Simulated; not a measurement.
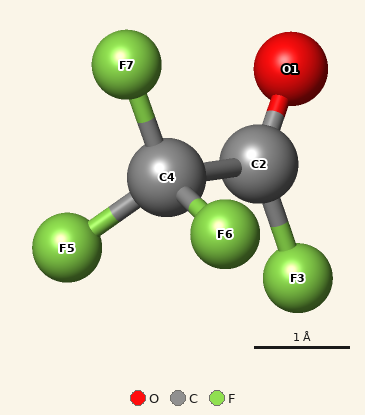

The structure as given in the input (ball-and-stick view, seen at a tilt; atoms are numbered from 1 in the order of the input).

# Geometry relaxation, with input and output: C2F4O

The run: geometry relaxation of C2F4O, SMILES O=C(F)C(F)(F)F. Method and program: CCSDT(Q)/B/STO-6G, RHF.

The run did not end well. The geometry comes from this level: PBE0-D4/def2-TZVP.

**The program's output**
```
The last accepted step is kept in runs//last_step.txt (removed where the run ends without a failure and the disk answers)
Functional definition: HF
  name "HF"
  exchange = exact_x
  correlation = 0
490 factors; integrals over basis functions are off by at most 2.1e-3 eV
mean field evaluation 1: about -14845.0817 eV, gradient 5.7e1 eV
mean field evaluation 2: about -14852.5285 eV, gradient 3.5e1 eV
mean field evaluation 4: about -14855.3553 eV, gradient 2.2e0 eV
mean field evaluation 8: about -14855.3866 eV, gradient 2.1e-8 eV
mean field -14855.38663318 eV, -545.9253894265 hartree, gradient 2.1e-8 eV, S^2 0.000000; 0 other end points of the search recorded, 0 dependent functions left out; unrestricted orbitals would lower it
mean field evaluation 16: about -14855.3836 eV, gradient 3.2e-1 eV
7 core orbitals not correlated: weight in the atoms' cores, before any rotation towards them, 1.000 or more for the frozen orbitals, at most 0.000 for the correlated occupied ones
reference -14855.38663318 eV, -545.9253894265 hartree; 21, 21 occupied and 7, 7 virtual orbitals, 490 factors
second order -6.09565438 eV of doubles, -0.00000000 eV of singles
cycle   1  -6.65302058 eV  change   -5.6e-1 eV  update   1.2e-1
cycle   2  -7.19119382 eV  change   -5.4e-1 eV  update   5.5e-2
cycle   3  -7.46705385 eV  change   -2.8e-1 eV  update   2.7e-2
cycle   4  -7.49631017 eV  change   -2.9e-2 eV  update   8.7e-3
cycle   5  -7.50175159 eV  change   -5.4e-3 eV  update   5.1e-3
cycle   6  -7.49994360 eV  change    1.8e-3 eV  update   1.6e-3
cycle   7  -7.49973848 eV  change    2.1e-4 eV  update   7.9e-4
cycle   8  -7.49985646 eV  change   -1.2e-4 eV  update   3.7e-4
cycle   9  -7.49993189 eV  change   -7.5e-5 eV  update   1.5e-4
cycle  10  -7.49997747 eV  change   -4.6e-5 eV  update   5.9e-5
cycle  11  -7.49996973 eV  change    7.7e-6 eV  update   2.6e-5
cycle  12  -7.49997442 eV  change   -4.7e-6 eV  update   9.8e-6
cycle  13  -7.49997171 eV  change    2.7e-6 eV  update   4.9e-6
cycle  14  -7.49997159 eV  change    1.1e-7 eV  update   2.2e-6
cycle  15  -7.49997129 eV  change    3.0e-7 eV  update   8.6e-7
cycle  16  -7.49997091 eV  change    3.8e-7 eV  update   3.3e-7
cycle  17  -7.49997101 eV  change   -9.9e-8 eV  update   1.7e-7
cycle  18  -7.49997091 eV  change    1.0e-7 eV  update   7.2e-8
cycle  19  -7.49997091 eV  change   -1.4e-9 eV  update   3.8e-8
cycle  20  -7.49997045 eV  change    4.6e-7 eV  update   6.1e-8
cycle  21  -7.49997039 eV  change    5.8e-8 eV  update   2.1e-8
cycle  22  -7.49997035 eV  change    3.9e-8 eV  update   1.0e-8
cycle  23  -7.49997034 eV  change    9.7e-9 eV  update   3.3e-9
cycle  24  -7.49997034 eV  change  -8.4e-10 eV  update   1.3e-9
perturbative correction 0.00032349 eV, 0.0000118882 hartree
the calculation of the forces begins
relax step   1: F+E_penalty+E_count = -14862.88628003 eV  Δ(F+E_penalty+E_count) = +0.000e0 eV  max|allowed force component| = 7.500e0 eV/Å  Δτ_max = 0.0000 Å  (49 SCF iters, accepted)
these checks for a lower state are left out or cut short: starts, cluster_reference, orbital_swaps, neighbouring_geometries, increment
490 factors; integrals over basis functions are off by at most 2.3e-3 eV
mean field -14855.57853042 eV, -545.9324415203 hartree, gradient 2.2e-8 eV, S^2 0.000000; 0 other end points of the search recorded, 0 dependent functions left out; unrestricted orbitals would lower it
7 core orbitals not correlated: weight in the atoms' cores, before any rotation towards them, 1.000 or more for the frozen orbitals, at most 0.000 for the correlated occupied ones
reference -14855.57853042 eV, -545.9324415203 hartree; 21, 21 occupied and 7, 7 virtual orbitals, 490 factors
second order -6.71221322 eV of doubles, -0.00000000 eV of singles
cycle   1  -7.29298132 eV  change   -5.8e-1 eV  update   1.3e-1
cycle   2  -7.89429231 eV  change   -6.0e-1 eV  update   6.7e-2
cycle   3  -8.24823919 eV  change   -3.5e-1 eV  update   3.1e-2
cycle   4  -8.28551519 eV  change   -3.7e-2 eV  update   1.0e-2
cycle   5  -8.29305670 eV  change   -7.5e-3 eV  update   6.1e-3
cycle   6  -8.29249314 eV  change    5.6e-4 eV  update   2.1e-3
cycle   7  -8.29263655 eV  change   -1.4e-4 eV  update   1.1e-3
cycle   8  -8.29259044 eV  change    4.6e-5 eV  update   5.4e-4
cycle   9  -8.29257366 eV  change    1.7e-5 eV  update   2.6e-4
cycle  10  -8.29270324 eV  change   -1.3e-4 eV  update   1.0e-4
cycle  11  -8.29269333 eV  change    9.9e-6 eV  update   5.3e-5
cycle  12  -8.29270393 eV  change   -1.1e-5 eV  update   2.0e-5
cycle  13  -8.29271283 eV  change   -8.9e-6 eV  update   9.5e-6
cycle  14  -8.29271468 eV  change   -1.8e-6 eV  update   5.1e-6
cycle  15  -8.29271352 eV  change    1.2e-6 eV  update   2.1e-6
cycle  16  -8.29271228 eV  change    1.2e-6 eV  update   8.3e-7
cycle  17  -8.29271229 eV  change   -9.9e-9 eV  update   4.1e-7
cycle  18  -8.29271183 eV  change    4.5e-7 eV  update   1.7e-7
cycle  19  -8.29271166 eV  change    1.7e-7 eV  update   9.2e-8
cycle  20  -8.29271176 eV  change   -1.0e-7 eV  update   5.2e-8
cycle  21  -8.29271083 eV  change    9.4e-7 eV  update   1.4e-7
cycle  22  -8.29271070 eV  change    1.3e-7 eV  update   5.4e-8
cycle  23  -8.29271059 eV  change    1.1e-7 eV  update   3.0e-8
cycle  24  -8.29271056 eV  change    2.6e-8 eV  update   1.2e-8
cycle  25  -8.29271056 eV  change    1.1e-9 eV  update   5.5e-9
cycle  26  -8.29271056 eV  change   -1.4e-9 eV  update   2.1e-9
perturbative correction -0.00419937 eV, -0.0001543240 hartree
the calculation of the forces begins
```

This output came from the following input.

**Input**
```yaml
crystal:
  periodic: [false, false, false]
  atoms:
    - {symbol: O, position_ang: [1.061180, -1.396170, 0.701140]}
    - {symbol: C, position_ang: [0.088980, -0.798110, 0.435150]}
    - {symbol: F, position_ang: [-1.136840, -1.201010, 0.739860]}
    - {symbol: C, position_ang: [0.018150, 0.551850, -0.306440]}
    - {symbol: F, position_ang: [-0.697880, 0.418270, -1.418740]}
    - {symbol: F, position_ang: [-0.564330, 1.461580, 0.468830]}
    - {symbol: F, position_ang: [1.230750, 0.963590, -0.619810]}
basis:
  gaussian:
    orbitals: STO-6G.json
    fitting: {mean_field: x2c-jfit}
correlation:
  method: ccsdt_q_b
accuracy: high
relax:
  escape_saddle: false
```

Launched with:
```bash
dft run input.yaml --threads 1 --pin off --max-ram 3480MiB --events-out events.jsonl --progress --plain --runs-dir runs
```

**Outcome**

| quantity | value |
| --- | --- |
| outcome | stopped at the time limit |
| hardware | 1 thread of Arm Neoverse V2, 112 GiB of memory available, shared host |
| wall time | 17 min |
| peak memory | 1.9 GiB |

**Diagnosis**

The run was cut off by its time limit, so the output is incomplete.
